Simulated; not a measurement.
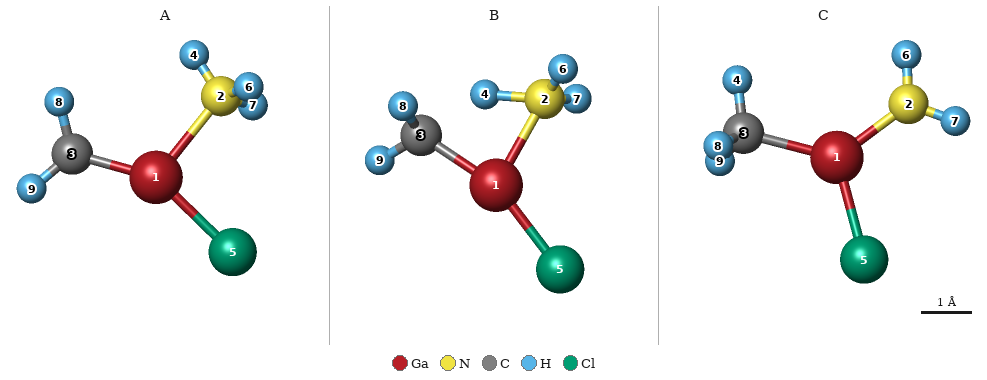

Three geometries of CH$_{5}$ClGaN: a saddle point and the two minima that it joins, in shuffled order. A ball-and-stick model, seen face on. Sticks join atoms that are closer than about 1.2 times the sum of their covalent radii (a little more with hydrogen).

Stationary points at PBE0-D4/def2-TZVP, single-point energies with CCSD(T)/CBS (def2-TZVPP where no basis is named). The energies are electronic, without zero-point or thermal terms, and both ends are the minima reached downhill from the saddle, with any fragments still in contact. CCSD(T)/CBS stands for a frozen-core estimate: MP2 correlation extrapolated from def2-TZVPP and def2-QZVPP, CCSD(T) minus MP2 from the smaller set.

### Identify the saddle point and describe the reaction.

Frame B is the saddle point. From C over the saddle to A, a bond forms: N2–H4 (3.48 → 1.26 → 1.01 Å). A bond breaks: C3–H4 (1.09 → 1.54 → 3.16 Å). Bonds that stay but change much: Ga1–N2 (1.80 → 2.03 → 2.11 Å). The saddle has one imaginary mode, 1508i cm⁻¹. With CCSD(T)/CBS the barrier is 71.1 kcal/mol from C and 22.8 kcal/mol from A, and A lies 48.3 kcal/mol above C.

Time and hardware: 3 of the runs behind this (PBE0-D4/def2-TZVP vibrational analysis; inputs of 9 atoms) took 3.1 min of wall time each, on 4 threads of Arm Neoverse N1. Launch command: `dft run in.yaml --threads 4 --pin off --events-out ev --progress --plain --max-ram 9574MiB`. The hosts were shared, and the program was a development build.
